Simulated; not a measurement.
## MgO: geometry relaxation (part 1 of 2)

The run: geometry relaxation of MgO (F-43m, 2 atoms in the cell). Method and program: DFT, LDA, PAW with the program's default frozen-core files, scalar-relativistic, no spin polarisation.

The structure was built on a prototype by a generator; it need not be a known phase. It belongs to a series of runs on one base structure; here: cell relaxed at zero pressure. Figures and captions count atoms from 1; the log counts them from 0 in places.

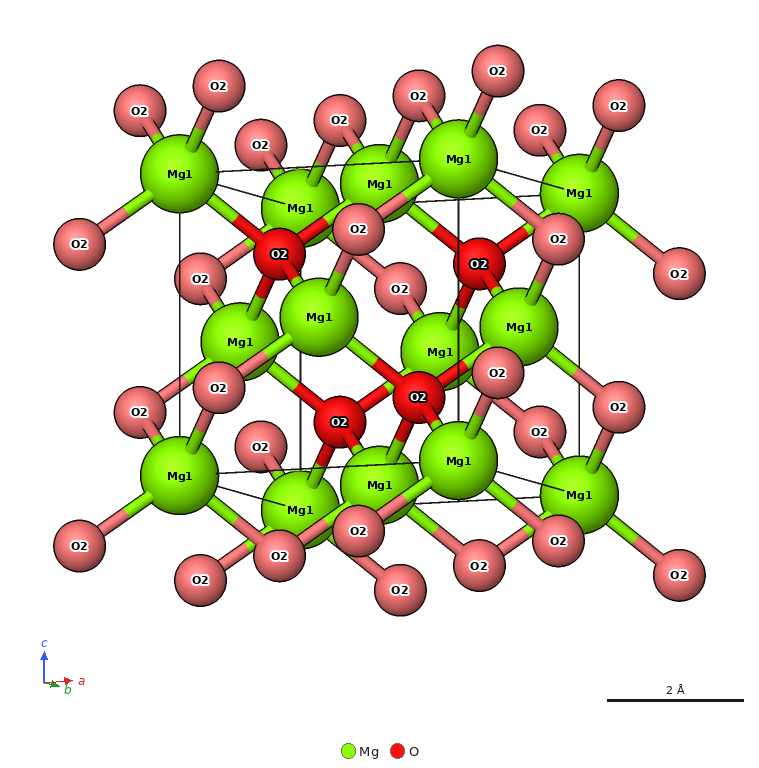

*The structure as given in the input (ball-and-stick view of the cell 4 times as large as that of the calculation, set on its symmetry axes, seen at an oblique angle; neighbours outside the cell are drawn fainter; atoms are numbered from 1 in the order of the input). An atom can appear more than once, as a periodic image.*

**Input**
```yaml
crystal:
  lattice:
    - [0.0, 2.2468001554, 2.2468001554]
    - [2.2468001554, 0.0, 2.2468001554]
    - [2.2468001554, 2.2468001554, 0.0]
  atoms:
    - { symbol: Mg, position: [0.0, 0.0, 0.0] }
    - { symbol: O, position: [0.25, 0.25, 0.25] }
kpoints:
  mp_grid: { grid: [16, 16, 16] }
scf:
  occupations: { method: fermi_dirac, width: 0.05 }
hamiltonian:
  xc: lda
  pseudopotentials: { kind: paw }
output:
  forces: true
  stress: true
relax:
  f_tol: 0.005
  max_steps: 40
  cell: {}
```

Run on 1 thread of Arm Neoverse V1, 24 GiB of memory available, shared host.

Launch command:
```bash
dft run input.yaml --threads 1 --pin off --max-ram 2048MiB --backend cpu --events-out ev --progress --plain --runs-dir out
```

**What the program printed**
```
Engine: dft, aarch64-unknown-linux-gnu
Pseudopotentials: kind: paw
Pseudopotential: Mg, paw, valence charge 10, recommended cutoff 420 eV (normal), Mg.paw
Pseudopotential: O, paw, valence charge 6, recommended cutoff 420 eV (normal), O.paw
Functional definition: SPW92
  exchange = slater_x
  correlation = pw_c
Crystal: 2 atoms, lattice volume = 22.684 Å³
Basis set: ecut = 420 eV, 459 PW (Γ)
Bands: 12, of which v1, the nominal top of the filled ones, is band 8 counted from 1 (7 counted from 0)
Symmetry: 24 space group operations
Space group: F-43m (ITA 216), of the structure as read, at distance tolerance 2.8e-5 Å
k-points: 145 of 4096 (time reversal used)
Non-local potential: Mg, projectors of the file, l = 0: 3, l = 1: 2, l = 2: 1
Non-local potential: O, projectors of the file, l = 0: 2, l = 1: 2, l = 2: 1
PAW form: soft (Blöchl's): semilocal exchange-correlation on the pseudo side does not see the compensation charge
PAW frozen core: Mg, regenerated for the run's functional, and the local potential with it (the file was generated under x = pbe(κ = 0.804, μ = 0.2195149727645171), c = pbe(β = 0.06672455060314922))
PAW frozen core: O, regenerated for the run's functional, and the local potential with it (the file was generated under x = pbe(κ = 0.804, μ = 0.2195149727645171), c = pbe(β = 0.06672455060314922))
PAW one-centre angular grid: Mg, 110 points (default); XC on 64 Gauss nodes
PAW one-centre angular grid: O, 110 points (default); XC on 64 Gauss nodes
Initial density: superposition of atomic densities (neutral atoms: chi_scale 0, normalization atom), corrected by the library's trained network
Initial wavefunctions: pseudopotential atomic-orbital guess
Functional: x = slater, c = lda
SCF iter   1: F=—  HF=-2459.732492 eV  |F-HF|=—  |Δ(HF+E_count)|=         —  Δρ=1.74e-2  dr2=6.06e-2  ethr=1.77e-3  ⟨swp⟩=5.9  Hψ=10722  notcnv=0
preconditioner: auto → none  [insulator: Δε(μ)=3.613 eV  Ē_g=16.760 eV  σ=0.050 eV  W_gap=1.00  n_scr=8 (ndim 8)  ℏωp=22.1 eV  f_vac=0.004  D(μ)=0.00/eV (n_scr^D=0)  ε∞_Penn≈2.7]
SCF iter   2: F=—  HF=-2459.713658 eV  |F-HF|=—  |Δ(HF+E_count)|=   1.88e-2  Δρ=5.20e-3  dr2=6.26e-3  ethr=3.79e-4  ⟨swp⟩=2.0  Hψ=3478  notcnv=0
SCF iter   3: F=—  HF=-2459.711632 eV  |F-HF|=—  |Δ(HF+E_count)|=   2.03e-3  Δρ=8.58e-4  dr2=9.27e-5  ethr=3.91e-5  ⟨swp⟩=2.4  Hψ=2277  notcnv=0
SCF iter   4: F=—  HF=-2459.711592 eV  |F-HF|=—  |Δ(HF+E_count)|=   3.93e-5  Δρ=7.18e-5  dr2=7.35e-7  ethr=5.79e-7  ⟨swp⟩=2.3  Hψ=2263  notcnv=0
iter 5 did not close the SCF: its close was put off for the readings that it lacked (scf_convergence_deferred on its scf_iter line)
SCF iter   5: F=-2459.711592 eV  HF=-2459.711592 eV  |F-HF|=2.45e-9  |Δ(HF+E_count)|=   1.20e-7  Δρ=9.20e-6  dr2=1.18e-8  ethr=4.59e-9  ⟨swp⟩=2.4  Hψ=2545  notcnv=0
SCF iter   6: F=-2459.711592 eV  HF=-2459.711592 eV  |F-HF|=9.55e-12  |Δ(HF+E_count)|=   5.04e-9  Δρ=5.62e-7  dr2=3.02e-11  ethr=7.36e-11  ⟨swp⟩=2.0  Hψ=5656  notcnv=0
SCF 1 converged in 6 iterations: F = -2459.711592 eV  dr2 = 3.02e-11
  greatest PAW one-centre occupation: 1.001 electrons in one spin orbital (limit 2), on the Mg atom at site 0 (counted from 0), in its partial waves of l = 1
relax step   1: F+E_penalty+E_count = -2459.71159218 eV  Δ(F+E_penalty+E_count) = +0.000e0 eV  max|allowed force component| = 1.874e-16 eV/Å  Δτ_max = 0.0000 Å  P = +2.186 GPa  Ω = 22.684 Å³  (6 SCF iters, dr2 threshold 1.00e-7 eV, accepted)
Crystal: 2 atoms, lattice volume = 22.837 Å³
Initial density: handed on by an earlier stage of this run
Initial wavefunctions: those handed on with the density
iter 1 solved again at ethr=1.07e-6 eV; its pass at ethr=3.10e-3 eV (dr2=1.70e-4 eV) is discarded
SCF iter   1: F=—  HF=-2459.712572 eV  |F-HF|=—  |Δ(HF+E_count)|=         —  Δρ=8.65e-4  dr2=1.63e-4  ethr=1.07e-6  ⟨swp⟩=2.1  Hψ=11755  notcnv=0
preconditioner: auto → none  [insulator: Δε(μ)=3.770 eV  Ē_g=16.862 eV  σ=0.050 eV  W_gap=1.00  n_scr=8 (ndim 8)  ℏωp=22.0 eV  f_vac=0.008  D(μ)=0.00/eV (n_scr^D=0)  ε∞_Penn≈2.7]
SCF iter   2: F=—  HF=-2459.712529 eV  |F-HF|=—  |Δ(HF+E_count)|=   4.36e-5  Δρ=2.54e-4  dr2=1.69e-5  ethr=1.02e-6  ⟨swp⟩=2.2  Hψ=2195  notcnv=0
SCF iter   3: F=—  HF=-2459.712525 eV  |F-HF|=—  |Δ(HF+E_count)|=   3.92e-6  Δρ=4.13e-5  dr2=3.03e-7  ethr=1.06e-7  ⟨swp⟩=2.0  Hψ=2025  notcnv=0
iter 4 did not close the SCF: its close was put off for the readings that it lacked (scf_convergence_deferred on its scf_iter line)
SCF iter   4: F=-2459.712525 eV  HF=-2459.712525 eV  |F-HF|=2.76e-9  |Δ(HF+E_count)|=   1.94e-8  Δρ=4.54e-6  dr2=2.62e-9  ethr=1.89e-9  ⟨swp⟩=1.9  Hψ=2198  notcnv=0
iter 5 did not close the SCF: its close was put off for the readings that it lacked (scf_convergence_deferred on its scf_iter line)
SCF iter   5: F=-2459.712525 eV  HF=-2459.712525 eV  |F-HF|=2.73e-12  |Δ(HF+E_count)|=   1.37e-9  Δρ=8.92e-7  dr2=9.69e-11  ethr=1.64e-11  ⟨swp⟩=2.1  Hψ=2817  notcnv=0
SCF iter   6: F=-2459.712525 eV  HF=-2459.712525 eV  |F-HF|=1.82e-12  |Δ(HF+E_count)|=  1.27e-11  Δρ=1.02e-7  dr2=7.15e-13  ethr=1.00e-12  ⟨swp⟩=1.0  Hψ=4305  notcnv=0
SCF 2 converged in 6 iterations: F = -2459.712525 eV  dr2 = 7.15e-13
relax step   2: F+E_penalty+E_count = -2459.71252496 eV  Δ(F+E_penalty+E_count) = -9.328e-4 eV  max|allowed force component| = 1.492e-16 eV/Å  Δτ_max = 0.0000 Å  P = +1.219 GPa  Ω = 22.837 Å³  energy of the carried Pulay correction = -6.919e-4 eV  (6 SCF iters, dr2 threshold 2.00e-7 eV, accepted)
Crystal: 2 atoms, lattice volume = 23.033 Å³
iter 1 solved again at ethr=1.69e-6 eV; its pass at ethr=3.10e-3 eV (dr2=2.70e-4 eV) is discarded
SCF iter   1: F=—  HF=-2459.712477 eV  |F-HF|=—  |Δ(HF+E_count)|=         —  Δρ=1.08e-3  dr2=2.58e-4  ethr=1.69e-6  ⟨swp⟩=2.2  Hψ=11834  notcnv=0
preconditioner: auto → none  [insulator: Δε(μ)=3.717 eV  Ē_g=16.782 eV  σ=0.050 eV  W_gap=1.00  n_scr=8 (ndim 8)  ℏωp=21.9 eV  f_vac=0.010  D(μ)=0.00/eV (n_scr^D=0)  ε∞_Penn≈2.7]
SCF iter   2: F=—  HF=-2459.712409 eV  |F-HF|=—  |Δ(HF+E_count)|=   6.83e-5  Δρ=3.20e-4  dr2=2.71e-5  ethr=1.61e-6  ⟨swp⟩=2.2  Hψ=2199  notcnv=0
SCF iter   3: F=—  HF=-2459.712401 eV  |F-HF|=—  |Δ(HF+E_count)|=   7.55e-6  Δρ=5.16e-5  dr2=4.84e-7  ethr=1.69e-7  ⟨swp⟩=2.0  Hψ=2026  notcnv=0
iter 4 did not close the SCF: its close was put off for the readings that it lacked (scf_convergence_deferred on its scf_iter line)
SCF iter   4: F=-2459.712401 eV  HF=-2459.712401 eV  |F-HF|=4.50e-9  |Δ(HF+E_count)|=   2.85e-8  Δρ=5.81e-6  dr2=4.37e-9  ethr=3.03e-9  ⟨swp⟩=1.9  Hψ=2196  notcnv=0
iter 5 did not close the SCF: its close was put off for the readings that it lacked (scf_convergence_deferred on its scf_iter line)
SCF iter   5: F=-2459.712401 eV  HF=-2459.712401 eV  |F-HF|=3.64e-12  |Δ(HF+E_count)|=   2.14e-9  Δρ=1.13e-6  dr2=1.58e-10  ethr=2.73e-11  ⟨swp⟩=2.1  Hψ=2810  notcnv=0
SCF iter   6: F=-2459.712401 eV  HF=-2459.712401 eV  |F-HF|=1.82e-12  |Δ(HF+E_count)|=  1.91e-11  Δρ=1.32e-7  dr2=1.21e-12  ethr=1.00e-12  ⟨swp⟩=1.0  Hψ=5045  notcnv=0
SCF 3 converged in 6 iterations: F = -2459.712401 eV  dr2 = 1.21e-12
relax step   3: F+E_penalty+E_count = -2459.71240115 eV  Δ(F+E_penalty+E_count) = +1.238e-4 eV  max|allowed force component| = 1.688e-16 eV/Å  Δτ_max = 0.0000 Å  P = +0.023 GPa  Ω = 23.033 Å³  energy of the carried Pulay correction = -1.571e-3 eV  (6 SCF iters, dr2 threshold 2.00e-7 eV, accepted)
Initial wavefunctions: pseudopotential atomic-orbital guess (no wavefunctions were taken with the density)
iter 1 solved again at ethr=5.24e-8 eV; its pass at ethr=3.10e-3 eV (dr2=8.38e-6 eV) is discarded
SCF iter   1: F=—  HF=-2459.714163 eV  |F-HF|=—  |Δ(HF+E_count)|=         —  Δρ=2.34e-4  dr2=1.05e-6  ethr=5.24e-8  ⟨swp⟩=3.5  Hψ=15813  notcnv=0
preconditioner: auto → none  [insulator: Δε(μ)=3.729 eV  Ē_g=16.792 eV  σ=0.050 eV  W_gap=1.00  n_scr=8 (ndim 8)  ℏωp=21.9 eV  f_vac=0.006  D(μ)=0.00/eV (n_scr^D=0)  ε∞_Penn≈2.7]
SCF iter   2: F=—  HF=-2459.714169 eV  |F-HF|=—  |Δ(HF+E_count)|=   6.31e-6  Δρ=1.10e-4  dr2=1.68e-7  ethr=6.55e-9  ⟨swp⟩=2.1  Hψ=2107  notcnv=0
SCF iter   3: F=—  HF=-2459.714171 eV  |F-HF|=—  |Δ(HF+E_count)|=   1.71e-6  Δρ=1.62e-5  dr2=3.41e-9  ethr=1.05e-9  ⟨swp⟩=2.0  Hψ=2320  notcnv=0
iter 4 did not close the SCF: its close was put off for the readings that it lacked (scf_convergence_deferred on its scf_iter line)
SCF iter   4: F=-2459.714171 eV  HF=-2459.714171 eV  |F-HF|=2.32e-11  |Δ(HF+E_count)|=   4.07e-8  Δρ=5.18e-7  dr2=1.88e-11  ethr=2.13e-11  ⟨swp⟩=1.3  Hψ=1920  notcnv=0
iter 5 did not close the SCF: its close was put off for the readings that it lacked (scf_convergence_deferred on its scf_iter line)
SCF iter   5: F=-2459.714171 eV  HF=-2459.714171 eV  |F-HF|=1.36e-12  |Δ(HF+E_count)|=  2.77e-11  Δρ=8.53e-8  dr2=5.71e-13  ethr=1.00e-12  ⟨swp⟩=1.0  Hψ=1741  notcnv=0
SCF iter   6: F=-2459.714171 eV  HF=-2459.714171 eV  |F-HF|=9.09e-13  |Δ(HF+E_count)|=  9.09e-13  Δρ=6.93e-9  dr2=2.45e-15  ethr=1.00e-12  ⟨swp⟩=3.8  Hψ=6520  notcnv=0
SCF 4 converged in 6 iterations: F = -2459.714171 eV  dr2 = 2.45e-15
relax step   4: F+E_penalty+E_count = -2459.71417067 eV  Δ(F+E_penalty+E_count) = -1.770e-3 eV  max|allowed force component| = 1.318e-16 eV/Å  Δτ_max = 0.0000 Å  P = +0.137 GPa  Ω = 23.033 Å³  stress off target by 1.37e-1 GPa  SCF on the basis re-selected at this cell (its energy is not comparable with the rows above)  (6 SCF iters)
basis re-selected at this cell: Δ(F+E_penalty+E_count) = -1.770e-3 eV, ΔP = +0.114 GPa vs the last step (what re-selecting the basis moved, of the pressure what is left beyond the Pulay correction that the steps carried, after the strain that the cell walked since its last selection, with what the two solves' SCF thresholds leave and, on support functions, any second-order correction that the steps lacked; it is no measure of the basis error at this ecutwfc). This SCF's stress stands 1.37e-1 GPa from its target on what of the cell is left free (relax.cell.stress_tol is 5.00e-2 GPa) and its largest allowed force component is 1.32e-16 eV/Å (relax.f_tol is 5.00e-3 eV/Å): not within both, so this SCF does not close the relaxation
Crystal: 2 atoms, lattice volume = 23.056 Å³
iter 1 solved again at ethr=2.16e-8 eV; its pass at ethr=3.10e-3 eV (dr2=3.46e-6 eV) is discarded
```

Timing: the run behind this (2 atoms in its input) took 21 s of wall time on one thread of Arm Neoverse V1. The machine was shared with other jobs. The program was a development build.
